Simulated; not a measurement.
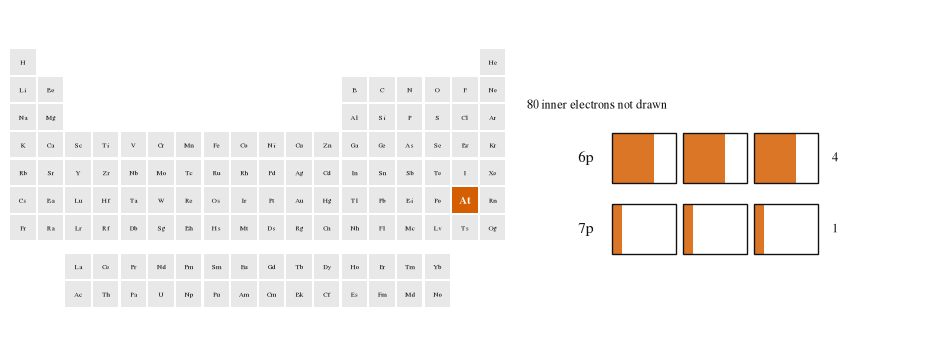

Left, the place of astatine in the periodic table; right, the outer shells as the input fills them: a box for each of the 2l + 1 orbitals, shaded by the share of the shell that is filled, with the electron count at the right.

# At: atomic calculation

- system: At, configuration [Hg] 6p4 7p1.
- method: scalar-relativistic Kohn-Sham, r2SCAN, spin-polarised, spherical densities, finite nucleus (a radial solver)

## Input
```
Z 85
configuration [Hg] 6p4 7p1
relativity scalar-relativistic
functional r2scan,r2scan
spin polarised
nucleus finite rms 5.5391 fm
c 137.035999084
```

Energies in input and log are in hartree, lengths in bohr (the nuclear radius in fm).

## Output
```
1s      1   1.0000       -3527.10772805
2s      1   1.0000        -640.79545517
2p      1   3.0000        -545.09210394
3s      1   1.0000        -156.97076778
3p      1   3.0000        -129.70798955
3d      1   5.0000        -103.07408466
4s      1   1.0000         -37.40519614
4p      1   3.0000         -28.44046667
4d      1   5.0000         -18.39512334
4f      1   7.0000          -7.42602376
5s      1   1.0000          -7.17738478
5p      1   3.0000          -4.59525575
5d      1   5.0000          -1.69449303
6s      1   1.0000          -0.94256251
6p      1   3.0000          -0.44061525
7p      1   1.0000          -0.04832719
1s      2   1.0000       -3527.10528786
2s      2   1.0000        -640.79522495
2p      2   3.0000        -545.09085787
3s      2   1.0000        -156.97002643
3p      2   3.0000        -129.70695701
3d      2   5.0000        -103.07302321
4s      2   1.0000         -37.40311020
4p      2   3.0000         -28.43836809
4d      2   5.0000         -18.39270726
4f      2   7.0000          -7.42325602
5s      2   1.0000          -7.17104645
5p      2   3.0000          -4.59127850
5d      2   5.0000          -1.68599205
6s      2   1.0000          -0.87893560
6p      2   1.0000          -0.37086042
7p      2   0.0000          -0.11669500
Etot -22862.383772599136
Ekin 26102.454070168853
Encl -57255.088012671185
Eh 8701.741639247015
Exc -411.4914693438169
err 0.0004250408871717836
it 170
```

## What the run reported

- outcome: not converged
- total energy: −22862.3838 hartree
- kinetic energy: 26102.4541 hartree
- electron–nucleus energy: −57255.0880 hartree
- Hartree energy: 8701.7416 hartree
- exchange–correlation energy: −411.491469 hartree
- SCF iterations: 170
- hardware: 1 CPU thread, shared host
- wall time: 3.6 s

## What went wrong

The run did not meet its convergence test in 170 iterations, so its last values are not results. This is an excited configuration.
